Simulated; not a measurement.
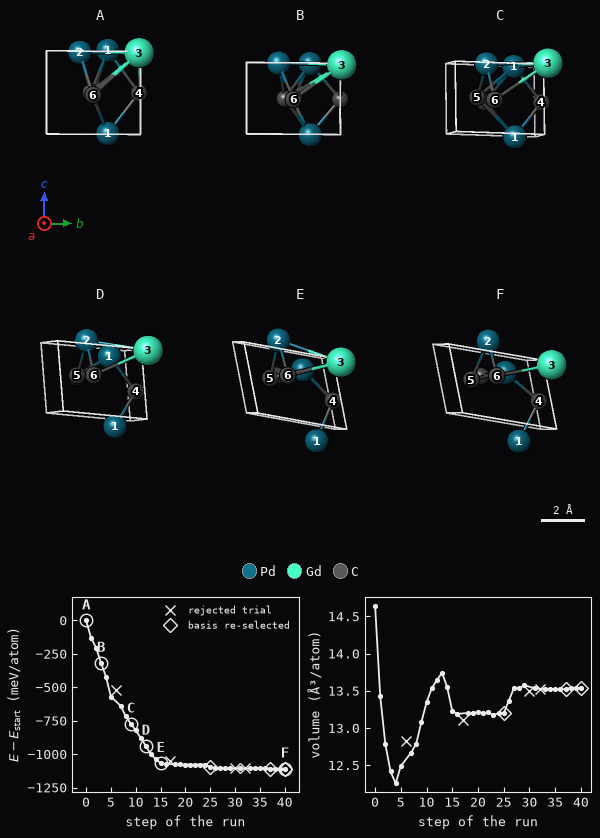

Frames of a relaxation of a crystal of GdPd2C3 (a generated structure, set up in P1), marked on the history of the run. Style: ball-and-stick. Shown: the cell of the calculation, along the a axis.

The start is a substituted structure.

Theory: DFT, PAW plane waves, PBE+U. Set-up: plane-wave cutoff 420 eV; k-point mesh 4 × 4 × 5; occupations fermi dirac; smearing width 0.0139 eV; mesh shifted by (0, 0.5, 0.5); collinear spin; U = 6.83 eV on Gd f; cell and atoms relaxed; force threshold 0.03 eV/Å; at most 40 steps.

What happens along the run?

Over 33 accepted moves (40 points after the start) the energy falls by 1108 meV per atom. The largest force component goes from 0.67 to 0.007 eV/Å. Pressure: −14.53 GPa at the start and 0.02 GPa at the end. The line search rejected the trial steps at points 6, 17, 30, 32 of the run. The SCF was repeated 3 times at an unchanged geometry on a basis and grid sized afresh for the cell, which shifted the energy by 18.8 meV per atom at most. C5 moves most relative to the cell: 1.02 Å roughly along [−1 −3 1]. Largest moves by element: C 1.02 Å, Pd 0.95 Å, Gd 0.53 Å. The volume changes by −7.5 %, with a 5.154 → 5.629 Å (+9.2 %), b 5.090 → 4.955 Å (−2.7 %), c 3.885 → 3.276 Å (−15.7 %), α 90.8° → 109.4°, β 89.0° → 90.0°, γ 120.4° → 108.3°. Near-neighbour distances that change, for instance: Gd3–C5 3.239 → 5.286 Å, Pd1–Gd3 4.933 → 3.216 Å, Pd1–C6 2.267 → 3.967 Å, Pd2–Gd3 4.750 → 3.186 Å. New bonds form: C4–C5 (2.44 → 1.30 Å). Among the angles between lasting bonds that change: Pd1–C5–Pd2 173.3° → 84.5°, C4–Pd1–C5 64.4° → 129.6°, Pd1–C6–Pd2 69.9° → 123.9°. The space group stays P1 (No. 1). The run took 37 min on 2 threads of Arm Neoverse N1, with other jobs on the host, peak memory 0.58 GiB. From step 0 to 3: C5 moves most (0.29 Å), volume −15.2 %, energy −317 meV per atom. From step 3 to 9: C5 moves most (0.45 Å), volume +5.4 %, energy −455 meV per atom. From step 9 to 12: C6 moves most (0.36 Å), volume +4.3 %, energy −165 meV per atom. From step 12 to 15: Pd1 moves most (0.38 Å), volume −3.0 %, energy −129 meV per atom. From step 15 to 40: Pd2 moves most (0.20 Å), volume +2.4 %, energy −41.9 meV per atom.

```csv
step,"E − E(0), meV/atom","largest force component, eV/Å","pressure, GPa","volume, Å³/atom",note
0,0.00,0.6739,-14.53,14.645,
1,-129.59,0.5093,-6.38,13.425,
2,-202.76,0.8975,-0.23,12.781,
3,-317.14,1.5941,3.26,12.418,
4,-419.45,1.5299,5.88,12.256,
5,-569.10,1.9432,4.68,12.491,
6,-520.48,10.5535,15.86,12.827,rejected
7,-639.77,1.5803,2.35,12.670,
8,-717.86,0.8129,3.55,12.793,
9,-772.06,1.7118,4.95,13.083,
10,-822.17,1.1842,2.49,13.345,
12,-937.28,0.8757,-0.32,13.642,
13,-996.35,0.8142,-1.48,13.745,
15,-1066.20,0.3236,0.76,13.227,
16,-1072.68,0.2644,0.63,13.191,
18,-1076.75,0.0781,0.22,13.203,
19,-1077.15,0.1371,-0.15,13.204,
21,-1077.46,0.0302,0.07,13.204,
23,-1077.56,0.0212,0.32,13.176,
24,-1077.57,0.0167,-0.01,13.201,
26,-1102.50,0.0820,0.64,13.370,
27,-1104.19,0.1559,-0.54,13.542,
29,-1106.28,0.1722,-0.40,13.576,
31,-1106.79,0.0276,-0.04,13.534,
32,-1106.79,0.0635,-0.03,13.532,rejected
34,-1106.88,0.0192,0.00,13.525,
35,-1106.89,0.0083,-0.02,13.525,
37,-1107.98,0.0040,0.11,13.524,"same geometry, new basis"
38,-1107.97,0.0299,-0.01,13.541,
40,-1108.07,0.0070,0.02,13.541,"same geometry, new basis"
```
